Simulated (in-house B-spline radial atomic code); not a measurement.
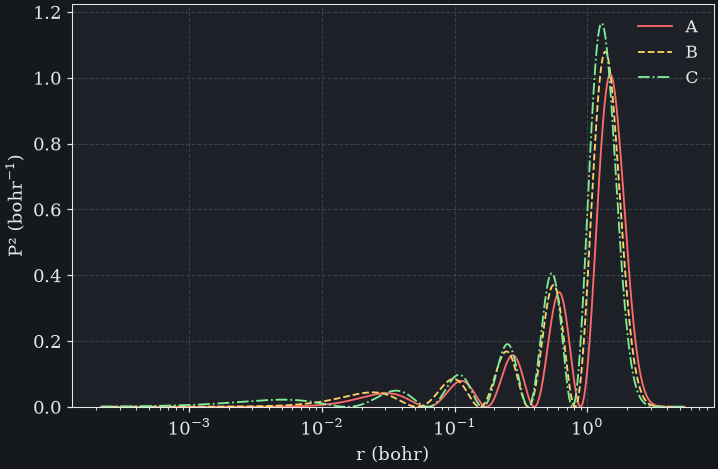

System: the U¹¹⁺ ion, configuration [Xe] 4f14 5d10 6s2 6p1 (open shells shared over both j by 2j + 1). Method: Dirac-Hartree-Fock, average of configuration, Fermi nucleus, basis-set limit; computed with an in-house B-spline radial code.

The plot shows the radial probability densities P² (large components) of 6p1/2, 6p3/2 and 6s.

Which curve belongs to which orbital?

Answer. A is 6p3/2; B is 6p1/2; C is 6s. 6s: outer maximum at 1.28 bohr, ⟨r⟩ = 1.33 bohr, 5 nodes, eigenvalue −195.1 eV; 6p1/2: outer maximum at 1.37 bohr, ⟨r⟩ = 1.42 bohr, 4 nodes, eigenvalue −174.1 eV; 6p3/2: outer maximum at 1.49 bohr, ⟨r⟩ = 1.54 bohr, 4 nodes, eigenvalue −159.7 eV.

Run time: a run of the calculation behind this took 2.2 s (wall time) on one thread (processor not recorded).
